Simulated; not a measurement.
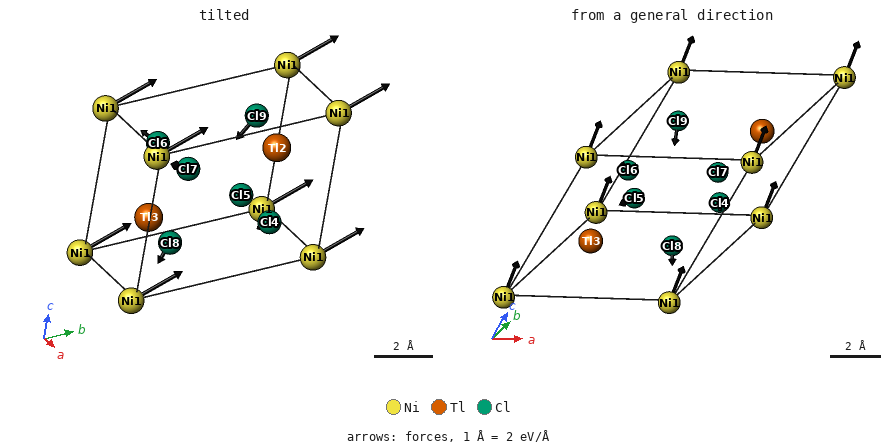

A spheres-only rendering, viewed slightly off an axis and from a general direction. The wireframe shows the cell (the run's own, in a reduced setting). The arrows are the computed forces on the atoms.

System: Tl₂NiCl₆. Theory: DFT, PAW plane waves, PBEsol. Numerical settings: a cutoff energy of 420 eV, k-points about 0.38 Å⁻¹ apart, cold smearing of 0.028 eV, no spin polarisation (a spin-restricted run, not always the ground state).

> Do the forces show a relaxed structure?

No. The atoms still feel forces of up to about 3.3 eV/Å, far above a usual threshold of 0.01 to 0.03 eV/Å.

> Which atom has the biggest force on it?

Ni1, about 3.3 eV/Å.

About the cell: it is a generated cell, made by substituting some atoms of a known structure, with the atoms shaken, and it is unrelaxed. An electronic-structure calculation with the program was run on it.

The run behind this (9 atoms in its input) took 3.3 s on 2 threads (processor not recorded). The program was a development build.
